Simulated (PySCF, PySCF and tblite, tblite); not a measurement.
# C₄H₁₁BO: a scan of pyramidal angle, part 4 of 4

PySCF and tblite. Atoms count from 0. The steps go on from the part before.

## 17. Couplings, coordinate held at 23.6: B3LYP/6-31G*+pcJ-1

What the job is given:

```
{"job": {"kind": "j", "xc": "B3LYP", "basis": {"default": "6-31G*", "H": "pcJ-1", "B": "pcJ-1"}, "nuclei": ["H", "B"], "every": 2, "pop": false}, "charge": 0, "multiplicity": 1}
B      2.054312    -0.490738    -0.253374
O      0.680216    -0.059275     0.574692
C      0.089402     1.212590     0.381664
C     -1.182401     0.976673    -0.454856
C     -1.403642    -0.542728    -0.363526
C     -0.388948    -0.976818     0.698623
H      2.861794    -0.603063     0.608241
H      1.796946    -1.509876    -0.807134
H      2.272846     0.404765    -1.002205
H      0.817742     1.857696    -0.105588
H     -0.164551     1.628664     1.365738
H     -1.032501     1.286765    -1.486911
H     -2.023759     1.535795    -0.048390
H     -1.166113    -1.019696    -1.313244
H     -2.422628    -0.803144    -0.085886
H     -0.001847    -1.983055     0.555209
H     -0.814445    -0.883572     1.707193
```

Log:

```text
coarse grid: 13336 points
cycle   1  E = -259.0778495899  dE =  5.565e-01  |g| = 4.618e-01  |ddm| = 3.210e+00
cycle   2  E = -259.0671106277  dE =  1.074e-02  |g| = 5.444e-01  |ddm| = 9.009e-01
cycle   3  E = -259.1328120007  dE = -6.570e-02  |g| = 1.038e-01  |ddm| = 5.114e-01
cycle   4  E = -259.1346711536  dE = -1.859e-03  |g| = 3.296e-02  |ddm| = 8.672e-02
cycle   5  E = -259.1349042680  dE = -2.331e-04  |g| = 7.533e-03  |ddm| = 2.910e-02
cycle   6  E = -259.1349162782  dE = -1.201e-05  |g| = 2.120e-03  |ddm| = 7.974e-03
cycle   7  E = -259.1349174923  dE = -1.214e-06  |g| = 2.267e-04  |ddm| = 2.109e-03
final grid: 126344 points
cycle   8  E = -259.1029381094  dE = -5.990e-05  |g| = 7.174e-03  |ddm| = 2.510e-02
cycle   9  E = -259.1029305175  dE =  7.592e-06  |g| = 9.385e-03  |ddm| = 1.246e-02
cycle  10  E = -259.1029503223  dE = -1.980e-05  |g| = 9.622e-04  |ddm| = 7.060e-03
cycle  11  E = -259.1029504876  dE = -1.653e-07  |g| = 3.994e-04  |ddm| = 1.135e-03
cycle  12  E = -259.1029505194  dE = -3.185e-08  |g| = 7.153e-05  |ddm| = 3.654e-04
cycle  13  E = -259.1029505206  dE = -1.165e-09  |g| = 1.362e-05  |ddm| = 6.581e-05
cycle  14  E = -259.1029505207  dE = -5.127e-11  |g| = 2.587e-06  |ddm| = 1.462e-05
converged SCF energy = -259.1029505207

Indirect spin-spin couplings (Hz)
  i      j    bonds     total        FC       PSO       DSO        SD
  0 B    6 H    1    118.138   118.068    -0.847     0.681     0.236
  0 B    7 H    1    113.972   113.907    -0.877     0.731     0.212
  0 B    8 H    1    114.460   114.397    -0.878     0.727     0.214
  0 B    9 H    3      1.621     1.565    -0.092     0.175    -0.026
  0 B   10 H    3      1.697     1.856     0.349    -0.527     0.019
  0 B   15 H    3      1.388     1.326    -0.081     0.167    -0.024
  0 B   16 H    3      1.766     1.922     0.377    -0.557     0.023
  6 H    7 H    2     -7.518    -7.591     1.495    -1.421         -
  6 H    8 H    2     -7.844    -7.913     1.495    -1.426         -
  6 H   10 H    4     -0.479    -0.230     0.618    -0.867         -
  6 H   12 H    5     -0.361    -0.037     0.970    -1.295         -
  6 H   14 H    5     -0.399    -0.073     0.978    -1.304         -
  6 H   16 H    4     -0.494    -0.227     0.657    -0.925         -
  7 H    8 H    2     -8.470    -8.546     1.359    -1.284         -
  7 H    9 H    4      0.220     0.347     0.781    -0.907         -
  7 H   10 H    4      0.187     0.629     1.319    -1.761         -
  7 H   12 H    5     -0.274     0.099     0.932    -1.305         -
  7 H   13 H    5      0.191    -0.053    -0.870     1.114         -
  7 H   14 H    5     -0.399    -0.080     0.663    -0.982         -
  7 H   16 H    4     -0.502    -0.071     0.975    -1.406         -
  8 H    9 H    4     -0.232    -0.787    -1.669     2.223         -
  8 H   10 H    4     -0.448    -0.061     0.868    -1.255         -
  8 H   12 H    5     -0.382    -0.035     0.774    -1.122         -
  8 H   15 H    4      0.220     0.371     0.904    -1.054         -
  8 H   16 H    4      0.587     1.030     1.319    -1.762         -
  9 H   10 H    2    -11.442   -10.980     1.653    -2.116         -
  9 H   11 H    3     10.701    10.542    -0.277     0.437         -
  9 H   12 H    3      2.093     2.660     1.110    -1.677         -
  9 H   13 H    4     -0.575    -0.169     0.772    -1.178         -
  9 H   14 H    4     -1.253    -0.605     1.435    -2.083         -
  9 H   15 H    4      0.546     1.224     1.538    -2.215         -
  9 H   16 H    4     -1.145    -0.426     1.462    -2.181         -
 10 H   11 H    3      8.970     9.772     1.534    -2.335         -
 10 H   12 H    3     10.336    10.114    -0.314     0.535         -
 10 H   13 H    4     -1.050    -0.388     1.472    -2.134         -
 10 H   14 H    4     -0.713    -0.374     0.685    -1.024         -
 10 H   15 H    4     -1.182    -0.483     1.431    -2.129         -
 11 H   12 H    2    -13.133   -12.739     1.905    -2.299         -
 11 H   13 H    3     14.097    13.875    -0.364     0.586         -
 11 H   14 H    3      2.142     2.759     1.228    -1.845         -
 11 H   15 H    4     -0.198     0.331     1.126    -1.654         -
 11 H   16 H    4     -1.121    -0.477     1.438    -2.082         -
 12 H   13 H    3      7.181     7.946     1.523    -2.288         -
 12 H   14 H    3     11.995    11.852    -0.174     0.316         -
 12 H   15 H    4     -1.344    -0.695     1.382    -2.031         -
 12 H   16 H    4     -0.338    -0.225     0.162    -0.275         -
 13 H   14 H    2    -13.218   -12.810     1.904    -2.312         -
 13 H   15 H    3      8.909     8.809    -0.184     0.284         -
 13 H   16 H    3     11.817    12.720     1.706    -2.610         -
 14 H   15 H    3      0.247     0.667     0.874    -1.293         -
 14 H   16 H    3      6.777     6.659    -0.092     0.210         -
 15 H   16 H    2    -10.907   -10.431     1.656    -2.132         -
```

Run time: 15 s. Hardware: 1 thread of AMD EPYC 9R45, shared host; peak memory 0.91 GiB.

This run: HOMO -7.31 eV, LUMO 0.65 eV; dipole 5.42 D.

## 18. Couplings, coordinate held at -23.9: B3LYP/6-31G*+pcJ-1

What the job is given:

```
{"job": {"kind": "j", "xc": "B3LYP", "basis": {"default": "6-31G*", "H": "pcJ-1", "B": "pcJ-1"}, "nuclei": ["H", "B"], "every": 2, "pop": false}, "charge": 0, "multiplicity": 1}
B      2.220234    -0.444383     0.150582
O      0.661886    -0.157666    -0.185866
C      0.145173     1.145640    -0.007941
C     -1.338234     1.031215    -0.377842
C     -1.650684    -0.468383    -0.212664
C     -0.320783    -1.076890     0.246227
H      2.343956    -0.335566     1.333793
H      2.396006    -1.549357    -0.245899
H      2.799725     0.388086    -0.466216
H      0.712833     1.817004    -0.652140
H      0.273460     1.462690     1.036374
H     -1.503341     1.346068    -1.407012
H     -1.954131     1.652165     0.269479
H     -1.963753    -0.901521    -1.161434
H     -2.437627    -0.646067     0.517371
H     -0.093320    -2.041293    -0.207668
H     -0.284583    -1.181551     1.339598
```

Log:

```text
coarse grid: 13336 points
cycle   1  E = -259.0839843179  dE =  5.764e-01  |g| = 4.562e-01  |ddm| = 3.215e+00
cycle   2  E = -259.0747564318  dE =  9.228e-03  |g| = 5.341e-01  |ddm| = 9.141e-01
cycle   3  E = -259.1381300522  dE = -6.337e-02  |g| = 1.090e-01  |ddm| = 5.205e-01
cycle   4  E = -259.1402233234  dE = -2.093e-03  |g| = 3.017e-02  |ddm| = 8.753e-02
cycle   5  E = -259.1404226798  dE = -1.994e-04  |g| = 6.854e-03  |ddm| = 2.596e-02
cycle   6  E = -259.1404326129  dE = -9.933e-06  |g| = 2.214e-03  |ddm| = 7.384e-03
final grid: 126344 points
cycle   7  E = -259.1079648409  dE = -5.835e-05  |g| = 9.056e-03  |ddm| = 2.560e-02
cycle   8  E = -259.1079506601  dE =  1.418e-05  |g| = 1.213e-02  |ddm| = 1.642e-02
cycle   9  E = -259.1079843887  dE = -3.373e-05  |g| = 1.053e-03  |ddm| = 9.297e-03
cycle  10  E = -259.1079845755  dE = -1.867e-07  |g| = 4.297e-04  |ddm| = 1.148e-03
cycle  11  E = -259.1079846117  dE = -3.623e-08  |g| = 5.518e-05  |ddm| = 3.651e-04
cycle  12  E = -259.1079846123  dE = -6.578e-10  |g| = 1.126e-05  |ddm| = 5.246e-05
converged SCF energy = -259.1079846123

Indirect spin-spin couplings (Hz)
  i      j    bonds     total        FC       PSO       DSO        SD
  0 B    6 H    1    111.844   111.675    -0.760     0.747     0.181
  0 B    7 H    1    113.716   113.548    -0.768     0.735     0.200
  0 B    8 H    1    113.721   113.553    -0.768     0.735     0.200
  0 B    9 H    3      0.320     0.340     0.025    -0.034    -0.010
  0 B   10 H    3      0.654     0.678     0.020    -0.035    -0.008
  0 B   11 H    4     -0.198    -0.099     0.271    -0.385     0.015
  0 B   12 H    4     -0.165    -0.054     0.315    -0.438     0.012
  0 B   13 H    4     -0.198    -0.099     0.270    -0.384     0.015
  0 B   14 H    4     -0.166    -0.055     0.316    -0.439     0.012
  0 B   15 H    3      0.323     0.342     0.024    -0.034    -0.010
  0 B   16 H    3      0.647     0.671     0.021    -0.037    -0.008
  6 H    7 H    2     -7.533    -7.623     1.458    -1.368         -
  6 H    8 H    2     -7.539    -7.629     1.457    -1.367         -
  6 H   11 H    5     -0.163     0.164     0.909    -1.236         -
  6 H   13 H    5     -0.160     0.167     0.909    -1.236         -
  7 H    8 H    2     -9.092    -9.154     1.486    -1.424         -
  7 H   10 H    4     -0.528    -0.280     1.116    -1.364         -
  7 H   11 H    5     -0.155     0.096     0.697    -0.948         -
  7 H   13 H    5     -0.189    -0.013     0.406    -0.582         -
  7 H   14 H    5     -0.270     0.027     0.780    -1.078         -
  7 H   15 H    4      0.162    -0.167    -1.077     1.407         -
  7 H   16 H    4      0.218     0.286     0.206    -0.274         -
  8 H    9 H    4      0.162    -0.168    -1.079     1.409         -
  8 H   10 H    4      0.228     0.293     0.198    -0.264         -
  8 H   11 H    5     -0.192    -0.015     0.410    -0.587         -
  8 H   12 H    5     -0.269     0.028     0.781    -1.078         -
  8 H   13 H    5     -0.162     0.088     0.693    -0.943         -
  8 H   16 H    4     -0.531    -0.281     1.115    -1.364         -
  9 H   10 H    2    -10.946   -10.523     1.611    -2.035         -
  9 H   11 H    3     10.482    10.349    -0.203     0.336         -
  9 H   12 H    3      1.234     1.752     1.043    -1.561         -
  9 H   13 H    4     -0.488    -0.027     0.941    -1.402         -
  9 H   14 H    4     -1.265    -0.613     1.424    -2.075         -
  9 H   15 H    4     -0.191     0.459     1.483    -2.133         -
  9 H   16 H    4     -1.350    -0.642     1.473    -2.181         -
 10 H   11 H    3     10.361    11.201     1.602    -2.442         -
 10 H   12 H    3      9.367     9.189    -0.255     0.433         -
 10 H   13 H    4     -1.097    -0.444     1.451    -2.104         -
 10 H   14 H    4     -0.533    -0.279     0.456    -0.710         -
 10 H   15 H    4     -1.351    -0.643     1.471    -2.179         -
 10 H   16 H    4      0.174    -0.023    -0.590     0.787         -
 11 H   12 H    2    -13.436   -13.049     1.911    -2.299         -
 11 H   13 H    3     14.511    14.273    -0.347     0.584         -
 11 H   14 H    3      4.320     5.002     1.387    -2.069         -
 11 H   15 H    4     -0.475    -0.009     0.955    -1.421         -
 11 H   16 H    4     -1.101    -0.449     1.450    -2.102         -
 12 H   13 H    3      4.524     5.213     1.398    -2.086         -
 12 H   14 H    3     12.977    12.812    -0.199     0.364         -
 12 H   15 H    4     -1.270    -0.618     1.422    -2.073         -
 12 H   16 H    4     -0.520    -0.274     0.436    -0.682         -
 13 H   14 H    2    -13.433   -13.045     1.911    -2.299         -
 13 H   15 H    3     10.417    10.286    -0.199     0.330         -
 13 H   16 H    3     10.483    11.327     1.609    -2.453         -
 14 H   15 H    3      1.148     1.661     1.034    -1.546         -
 14 H   16 H    3      9.223     9.049    -0.247     0.421         -
 15 H   16 H    2    -10.940   -10.517     1.611    -2.035         -
```

It took 15 s on 1 thread of AMD EPYC 9R45, shared host; peak memory 0.9 GiB.

In short: HOMO -7.37 eV, LUMO 0.57 eV; dipole 5.81 D.

## 19. The scan in numbers

What the job is given:

```
{"job": {"smiles": "[BH3-][O+]1CCCC1", "charge": 0, "mult": 1, "motion": "pyramidal angle", "what": "onium", "atoms": [1], "drives": [{"terms": [["t", [5, 0, 2, 1], 0.3333333333333333], ["t", [0, 2, 5, 1], 0.3333333333333333], ["t", [2, 5, 0, 1], 0.3333333333333333]], "values": [-1.3, -1, -0.7, -0.35, 0, 0.35, 0.7, 1, 1.3], "scaled": true}], "study": "scan", "seed": 681, "jobs": [{"kind": "nmr", "xc": "PBE0", "basis": "pcSseg-1", "every": 1}, {"kind": "j", "xc": "B3LYP", "basis": {"default": "6-31G*", "H": "pcJ-1", "B": "pcJ-1"}, "nuclei": ["H", "B"], "every": 2}], "xc": "PBE0", "basis": "pcSseg-1", "kind": "scan"}, "charge": 0, "multiplicity": 1}
B      2.183397    -0.432549     0.195653
O      0.663461    -0.176375    -0.344160
C      0.162028     1.122082    -0.068522
C     -1.339745     1.030951    -0.357579
C     -1.651703    -0.468033    -0.190399
C     -0.297000    -1.079713     0.180147
H      2.146093    -0.291164     1.381778
H      2.425265    -1.543573    -0.143286
H      2.829187     0.392341    -0.361377
H      0.695101     1.827055    -0.706054
H      0.352174     1.376674     0.981730
H     -1.557873     1.359314    -1.372771
H     -1.911126     1.650820     0.330210
H     -2.023645    -0.890780    -1.122616
H     -2.391953    -0.651885     0.585425
H     -0.113464    -2.056742    -0.266269
H     -0.177196    -1.156394     1.268178
```

Log:

```text
coordinate    xTB      DFT (kcal/mol)
    39.10    4.160    5.183
    32.20    2.674    3.046
    23.60    3.425    3.061
    11.90    5.015    3.624
    -0.30    5.252    3.176
   -12.50    3.619    1.685
   -23.90    1.113    0.064
   -32.40    0.000    0.000
   -39.30    1.478    2.412
```

Shieldings (ppm) of atoms that vary much, hydrogens weighed ten times:

```
coordinate (°)  DFT energy (kcal/mol)     O1     B0     H6    H11    H13
          39.1                   5.18  279.7   91.7  27.64  29.05  29.05
          32.2                   3.05  284.9   94.8  27.78  29.41  29.17
          23.6                   3.06  290.9   96.5  27.89  29.48  29.45
          11.9                   3.62  295.6   98.8  28.10  29.53  29.55
          -0.3                   3.18  294.8  102.4  28.38  29.54  29.55
         -12.5                   1.69  289.0  105.7  28.67  29.53  29.54
         -23.9                   0.06  281.3  106.4  28.91  29.56  29.55
         -32.4                   0.00  275.2  103.7  29.03  29.60  29.61
         -39.3                   2.41  271.8   98.6  28.98  29.68  29.67
```

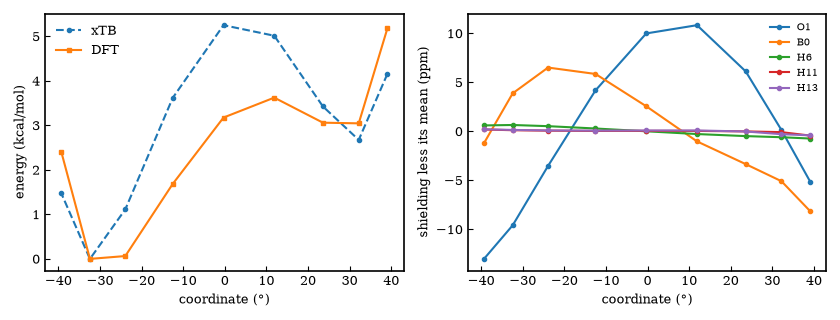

Energy and shieldings along the coordinate.

Couplings (Hz) that vary most:

```
coordinate (°)  B0–H7  B0–H8  B0–H6  H12–H13  B0–H10  B0–H16
          39.1  120.2  120.2  117.2      4.3     2.5     2.5
          23.6  114.0  114.5  118.1      7.2     1.7     1.8
          -0.3  113.8  113.7  115.1      5.2    -0.1     0.0
         -23.9  113.7  113.7  111.8      4.5     0.7     0.6
         -39.3  115.0  115.1  117.7      4.3     1.6     1.6
```

## 20. What came out

The summary covers parts 1 to 4.

```
                   quantity                        value
energy range along the scan  DFT 5.18, xTB 5.25 kcal/mol
             range of σ(O1)           271.8 to 295.6 ppm
```

**Reading.** The coupling B0–H7 swings from 113.7 to 120.2 Hz along the coordinate. The DFT energy changes by 5.18 kcal/mol over the points computed, against kT of 0.59 kcal/mol at 298 K.
